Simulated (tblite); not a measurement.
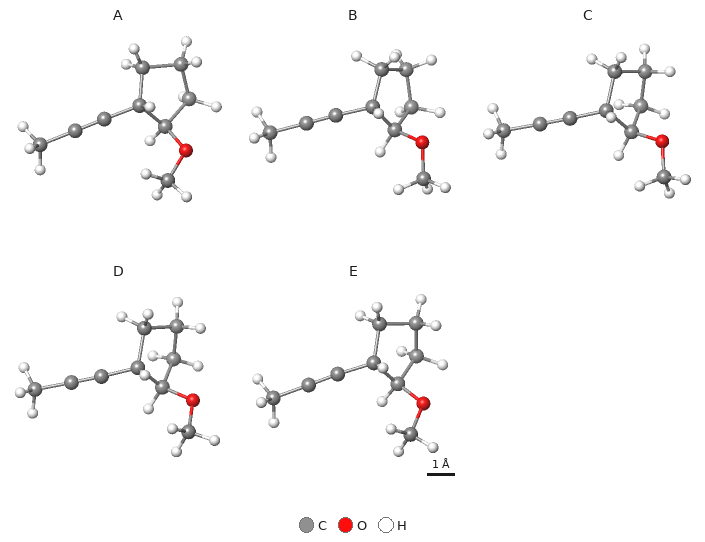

5 geometries from one relaxation of C9H14O, in shuffled order. A ball-and-stick model, seen from a free direction.

Theory: tblite, GFN2-xTB geometry optimisation, gas phase. 

Question: Order the frames from highest to lowest energy.

Answer: B, C, D, E, A. They are steps 0, 46, 92, 144, 195, at +0.640 eV, +0.106 eV, +0.050 eV, +0.019 eV relative to the last. The energy falls by 0.640 eV in 195 geometry steps. The atom that moves furthest after the best rigid fit is an H atom (1.37 Å). Largest moves by element: H 1.37 Å, C 0.80 Å, O 0.54 Å. Among the contacts that change: C–C 1.494 → 1.556 Å, C–C 1.487 → 1.447 Å, C–H 1.122 → 1.090 Å, C–C 1.520 → 1.540 Å. Bond angles that change, for instance: C–C–C 105.8° → 112.8°, C–C–O 107.5° → 112.7°, H–C–H 113.3° → 108.5°. Groups turn about C–C by about 50°, C–O by about 50°, C–C by about 40°.
